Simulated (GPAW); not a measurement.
# GaBH4O: property calculation

System: GaBH4O, SMILES [BH2][GaH][OH].
Method: PBE/real-space grid, RKS, scalar-relativistic datasets (GPAW 26.7.0).

The geometry comes from this level: GFN2-xTB.

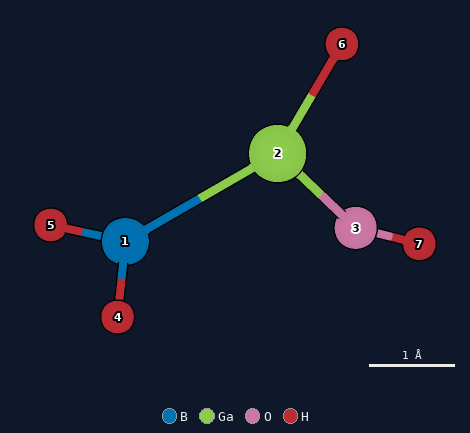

*The input geometry (ball-and-stick view, seen at a tilt; atoms are numbered from 1 in the order of the input). Sticks mark near contacts.*

## Input (gs_sp.py)
```python
import numpy as np
from ase import Atoms
from ase.units import Debye
from gpaw import GPAW

atoms = Atoms('BGaOHHHH',
    positions=[[ -1.486660,   0.050800,   0.110950],
               [  0.539700,   0.022610,   0.600380],
               [  1.382130,  -0.098190,  -0.900390],
               [ -2.080420,  -0.945260,  -0.026390],
               [ -2.012040,   1.051540,  -0.183600],
               [  1.513990,   0.074810,   1.868890],
               [  2.143310,  -0.156310,  -1.469840]])
atoms.center(vacuum=4.5)

calculator = GPAW(mode='fd', maxiter=150, h=0.18, xc='PBE', txt='-')
atoms.calc = calculator

energy = atoms.get_potential_energy()
print(f'Energy: {energy:.5f} eV')
forces = atoms.get_forces()
print('Forces (eV/Ang)')
for symbol, f in zip(atoms.symbols, forces):
    print(f'{symbol:2} {f[0]:9.4f} {f[1]:9.4f} {f[2]:9.4f}')
dipole = atoms.get_dipole_moment() / Debye
print(f'Dipole: {np.linalg.norm(dipole):.3f} D')
homo, lumo = calculator.get_homo_lumo()
print(f'HOMO: {homo:.3f} eV')
print(f'LUMO = {lumo:.3f} eV')
print(f'Gap                     {lumo - homo:.3f} eV')
```

Machine: 1 thread of Arm Neoverse V1, 24 GiB of memory available, shared host.

Launch command:
```bash
python gs_sp.py
```

## Output
```
__  _  _
 | _ |_)|_||  |
 |__||  | ||/\| - 26.7.0

units:  Angstrom and eV
cores:  1
OpenMP: False

Versions:
  Python: 3.12.14
  ASE:    3.29.0
  Numpy:  2.5.5
  Scipy:  1.18.1
  Libxc:  7.0.0

        _gpaw.cpython-312-aarch64-linux-gnu.so

Input parameters:
  mode=FD(),
  h=0.18,
  maxiter=150,
  xc=XC(name='PBE')

Diagonalizing LCAO Hamiltonian
Converting LCAO to fd mode
        .-------------------------------.
       /|                               |
      / |                               |
     /  |                               |
    /   |                               |
   /    |                               |
  /     |                               |
 *      |                               |
 |      |                               |
 |      |               H               |
 |      |                               |
 |      |       HB    Ga                |
 |      |      H        O               |
 |      |                H              |
 |      |                               |
 |      .-------------------------------.
 |     /                               /
 |    /                               /
 |   /                               /
 |  /                               /
 | /                               /
 |/                               /
 *-------------------------------*

Atoms  # Å, Bohr magnetons
|   | symbol |        x |        y |        z |    initial magnetic moments |
|---|--------|----------|----------|----------|-----------------------------|
| 0 |      B | 5.093760 | 5.496060 | 6.080790 | ( 0.0000,  0.0000,  0.0000) |
| 1 |     Ga | 7.120120 | 5.467870 | 6.570220 | ( 0.0000,  0.0000,  0.0000) |
| 2 |      O | 7.962550 | 5.347070 | 5.069450 | ( 0.0000,  0.0000,  0.0000) |
| 3 |      H | 4.500000 | 4.500000 | 5.943450 | ( 0.0000,  0.0000,  0.0000) |
| 4 |      H | 4.568380 | 6.496800 | 5.786240 | ( 0.0000,  0.0000,  0.0000) |
| 5 |      H | 8.094410 | 5.520070 | 7.838730 | ( 0.0000,  0.0000,  0.0000) |
| 6 |      H | 8.723730 | 5.288950 | 4.500000 | ( 0.0000,  0.0000,  0.0000) |

Unit cell  # Å
| periodic |         x |         y |         z |   lengths |    angles |
|----------|-----------|-----------|-----------|-----------|-----------|
|       no | 13.223730 |  0.000000 |  0.000000 | 13.223730 | 90.000000 |
|       no |  0.000000 | 10.996800 |  0.000000 | 10.996800 | 90.000000 |
|       no |  0.000000 |  0.000000 | 12.338730 | 12.338730 | 90.000000 |

Number of symmetries: 1
Symmetry operations  # r_c * U_cc + t_c -> r_c
|   | kind |            matrix            |
|---|------|------------------------------|
| 0 |  E   |  1, 0, 0,  0, 1, 0,  0, 0, 1 |

BZ-sampling:
  Number of BZ points: 1
  Number of IBZ points: 1

  Monkhorst-Pack size: [1, 1, 1]
  Monkhorst-Pack shift: [0, 0, 0]

K-points  # in reciprocal-cell coordinates
|   |                                coordinates |     weight |
|---|--------------------------------------------|------------|
| 0 | (  0.00000000,   0.00000000,   0.00000000) | 1.00000000 |

Uniform wave function grid shape: (np.int64(71), np.int64(59), np.int64(67))
Spin-components: 1 (collinear spins)
Bands:           14
Projectors:      27
Spin-degeneracy: 2
Datatype:        float64

  Storage: CPU
  Wave functions: 31_434_256 bytes (31_434_256 per core)

Parallelization:
  kpt:    1
  domain: 1
  band:   1

Density:
  Valence electrons: 16.0
  Components: 1
  Grid points: [72 60 68]
  Charge: 0.0  # |e|

Potential:
  Grid points: [72 60 68]

species:
  B:
    name:    Boron
    Z:       5.0
    valence: 3
    core:    2
    charge:  0.0  # [|e|]
    file:    B.PBE.gz
    compensation charges:
      type: gauss
      rc: 0.20  # [Å]
      lmax: 2
    cutoffs:
      filter: 1.14  # [Å]
      core: 1.38  # [Å]
    projectors
    | kind |    occ | energy [eV] | rcut [Å] |
    |------|--------|-------------|----------|
    |   2s |  2.000 |      -9.443 |    0.635 |
    |   2p |  1.000 |      -3.606 |    0.635 |
    |    s |        |      17.768 |    0.635 |
    |    p |        |      23.605 |    0.635 |
    |    d |        |       0.000 |    0.635 |

    Using partial waves for B as LCAO basis

  Ga:
    name:    Gallium
    Z:       31.0
    valence: 3
    core:    28
    charge:  0.0  # [|e|]
    file:    Ga.PBE.gz
    compensation charges:
      type: gauss
      rc: 0.37  # [Å]
      lmax: 2
    cutoffs:
      filter: 2.06  # [Å]
      core: 4.17  # [Å]
    projectors
    | kind |    occ | energy [eV] | rcut [Å] |
    |------|--------|-------------|----------|
    |   4s |  2.000 |      -8.945 |    1.164 |
    |   4p |  1.000 |      -2.580 |    1.164 |
    |    s |        |      18.266 |    1.164 |
    |    p |        |      24.631 |    1.164 |
    |    d |        |       0.000 |    1.164 |

    Using partial waves for Ga as LCAO basis

  O:
    name:    Oxygen
    Z:       8.0
    valence: 6
    core:    2
    charge:  0.0  # [|e|]
    file:    O.PBE.gz
    compensation charges:
      type: gauss
      rc: 0.21  # [Å]
      lmax: 2
    cutoffs:
      filter: 1.17  # [Å]
      core: 0.83  # [Å]
    projectors
    | kind |    occ | energy [eV] | rcut [Å] |
    |------|--------|-------------|----------|
    |   2s |  2.000 |     -23.961 |    0.688 |
    |   2p |  4.000 |      -9.029 |    0.598 |
    |    s |        |       3.251 |    0.688 |
    |    p |        |      18.182 |    0.598 |
    |    d |        |       0.000 |    0.619 |

    Using partial waves for O as LCAO basis

  H:
    name:    Hydrogen
    Z:       1.0
    valence: 1
    core:    0
    charge:  0.0  # [|e|]
    file:    H.PBE.gz
    compensation charges:
      type: gauss
      rc: 0.15  # [Å]
      lmax: 2
    cutoffs:
      filter: 0.85  # [Å]
      core: 0.53  # [Å]
    projectors
    | kind |    occ | energy [eV] | rcut [Å] |
    |------|--------|-------------|----------|
    |   1s |  1.000 |      -6.494 |    0.476 |
    |    s |        |      20.717 |    0.476 |
    |    p |        |       0.000 |    0.476 |

    Using partial waves for H as LCAO basis

Reference energy: -55644.974046  # eV

eigensolver:
  PPCG
  Converge bands: occupied
  niter=2

density mixing:
  MSR1-Mixer
  Pratt-step length: 0.05
  Maximum mixing coefficient: 0.75
  Old densities: 10
  SVD Regularization: 0.005
  Good broyden scale: 1.0
  Trust region scale: 1.0
  Backstep threshold: 4.0
  History deletion threshold: 6.0
  Fourier metric: weight=20.0, sigma=0.015

occupation numbers:
  # Zero width

FastPoissonSolver using
    Stencil: 6*3+1=19 point O(h^6) finite-difference Laplacian
    FFT axes: []
    FST axes: [np.int64(1), np.int64(2), np.int64(0)]

xc functional:
  name: PBE with 2 nearest neighbor stencil
interpolation: tri-quintic # 5. degree polynomial

Initialization done in: 2.163 s

convergence criteria:
- Maximum [total energy] change in last 3 cyles: 0.0005 eV / valence electron
- Maximum integral of absolute [dens]ity change: 0.0001 electrons / valence electron
- Maximum integral of absolute [eigenst]ate change: 4e-08 eV^2 / valence electron
maximum number of iterations: 150

SCF iterations
|iter     |     time |      energy | eigst |  dens |
|---------|----------|-------------|-------|-------|
|iter:   1| 00:00:03 |  -32.131500 | +1.12 |       |
|iter:   2| 00:00:05 |  -31.360025 | +0.06 | -0.52 |
|iter:   3| 00:00:06 |  -28.188497 | +0.45 | -0.56 |
|iter:   4| 00:00:07 |  -28.111069 | +0.07 | -1.12 |
|iter:   5| 00:00:09 |  -28.079657 | -0.98 | -1.48 |
|iter:   6| 00:00:10 |  -28.081394 | -1.78 | -2.00 |
|iter:   7| 00:00:11 |  -28.081613c| -2.91 | -2.48 |
|iter:   8| 00:00:13 |  -28.081631c| -3.67 | -3.06 |
|iter:   9| 00:00:14 |  -28.081633c| -4.52 | -3.53 |
|iter:  10| 00:00:16 |  -28.081634c| -5.24 | -4.18c|
|iter:  11| 00:00:17 |  -28.081634c| -6.14 | -4.64c|
|iter:  12| 00:00:18 |  -28.081634c| -6.80 | -5.15c|
|iter:  13| 00:00:20 |  -28.081634c| -7.63c| -5.54c|

Converged in 13 steps
SCF loop duration: 17.420 s (1.340 s/step)
Energy contributions relative to reference atoms: (reference = -55644.974046)

Energy contributions:
  Kinetic:          51.531992
  Coulomb:         -50.590986
  Zero:              0.596242
  External:          0.000000
  Xc:              -29.618883
  Entropy:           0.000000
  Spinorbit:         0.000000
  ----------------------------
  Free energy:     -28.081634
  Extrapolated:    -28.081634

dipole moment: (-0.057790, 0.004335, 0.031521)  # |e|*Ang

Fermi level: -4.742
Eigenvalues  # (at kpt = [0.000, 0.000, 0.000])
| band index |      eig [eV] | occ [0-2] |
|------------|---------------|-----------|
|          0 |       -23.634 |     2.000 |
|          1 |       -13.306 |     2.000 |
|          2 |       -12.175 |     2.000 |
|          3 |        -9.048 |     2.000 |
|          4 |        -8.820 |     2.000 |
|          5 |        -7.408 |     2.000 |
|          6 |        -7.192 |     2.000 |
|          7 |        -6.085 |     2.000 |
|          8 |        -3.399 |     0.000 |
|          9 |        -1.558 |     0.000 |
|         10 |        -0.434 |     0.000 |
|         11 |         0.083 |     0.000 |
|         12 |         0.370 |     0.000 |
|         13 |         1.224 |     0.000 |

Gap: 2.685 eV
Transition (v -> c):
  (s=0, k=0, n=7, [0.00, 0.00, 0.00]) -> (s=0, k=0, n=8, [0.00, 0.00, 0.00])
No difference between direct/indirect transitions
vacuum-level: 0.000  # V
Energy: -28.08163 eV

Forces  # eV/Ang
|        x |        y |        z |
|----------|----------|----------|
|  0.76407 | -0.00929 |  0.06547 |  # B    0
| -1.26500 |  0.24007 |  3.20321 |  # Ga   1
|  0.82630 | -0.25735 | -3.36255 |  # O    2
| -0.44719 | -0.67356 |  0.00248 |  # H    3
| -0.39823 |  0.67697 | -0.10047 |  # H    4
| -0.09755 |  0.01178 |  0.11275 |  # H    5
|  0.64812 | -0.01292 |  0.10869 |  # H    6

Force computation time: 0.077  # s
Forces (eV/Ang)
B     0.7641   -0.0093    0.0655
Ga   -1.2650    0.2401    3.2032
O     0.8263   -0.2574   -3.3625
H    -0.4472   -0.6736    0.0025
H    -0.3982    0.6770   -0.1005
H    -0.0976    0.0118    0.1128
H     0.6481   -0.0129    0.1087
Dipole: 0.317 D
HOMO: -6.085 eV
LUMO = -3.399 eV
Gap                     2.685 eV
```

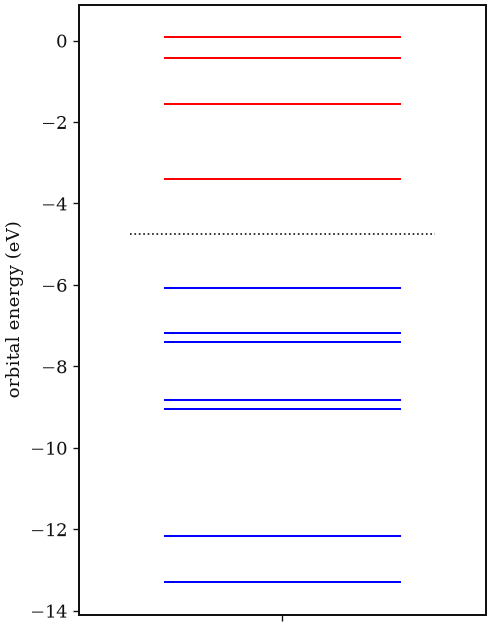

*Orbital energies near the frontier; the dotted line parts filled from empty levels, and levels within 0.02 eV of each other stand side by side.*

Highest filled −6.08 eV, lowest empty −3.40 eV, 2.68 eV apart.

## Key numbers

| quantity | value |
| --- | --- |
| outcome | converged |
| energy relative to the program's reference atoms | −28.0816 eV |
| largest force | 3.472 eV/Å |
| HOMO | −6.08 eV |
| LUMO | −3.40 eV |
| dipole moment | 0.32 D |
| wall time | 20 s |
| peak memory | 0.71 GiB |
